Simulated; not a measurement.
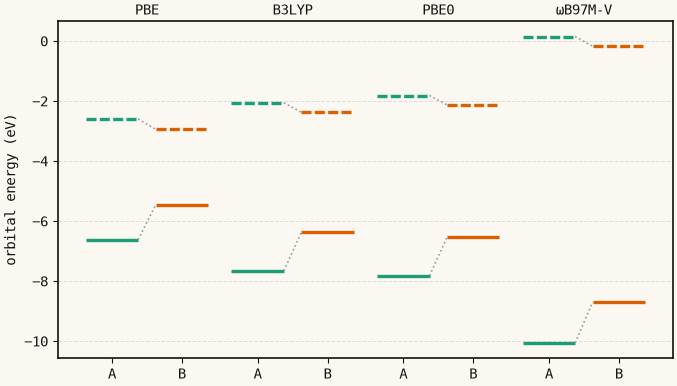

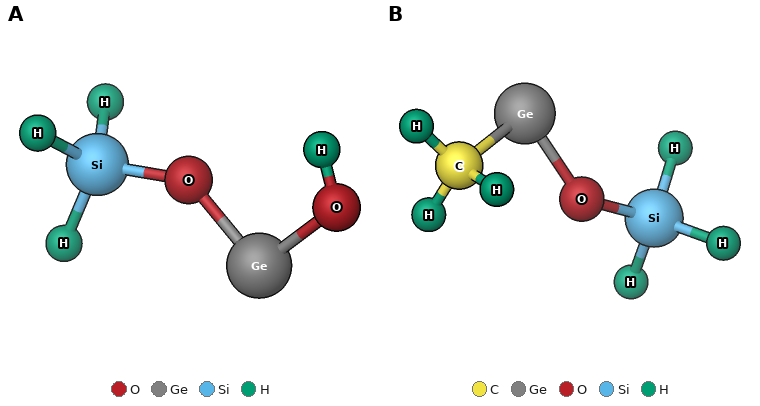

One change: A, GeSiH₄O₂ (SMILES [OH][Ge][O][SiH3]), becomes B, CH₆GeOSi (SMILES [CH3][Ge][O][SiH3]). OH on Ge is replaced by CH₃. HOMO (solid) and LUMO (dashed) computed in def2-TZVPP at PBE0-D4/def2-TZVP geometries, both minima by their frequencies, gas phase. Empty levels above zero depend strongly on the basis.

> What does the change do to HOMO and LUMO?

PBE: the HOMO rises by 1.15 eV, the LUMO falls by 0.35 eV, and the separation goes from 4.02 to 2.52 eV. B3LYP: the HOMO rises by 1.28 eV, the LUMO falls by 0.32 eV, and the separation goes from 5.60 to 4.00 eV. PBE0: the HOMO rises by 1.27 eV, the LUMO falls by 0.31 eV, and the separation goes from 6.00 to 4.42 eV. ωB97M-V: the HOMO rises by 1.36 eV, the LUMO falls by 0.32 eV, and the separation goes from 10.21 to 8.52 eV.

> Do the functionals agree on the effect?

They agree on the direction for both levels; the HOMO shift lies between 1.15 and 1.36 eV and the LUMO shift between −0.35 and −0.31 eV, while the separations themselves differ by up to 6.2 eV between functionals.

Caveats: one conformer of each flexible molecule.
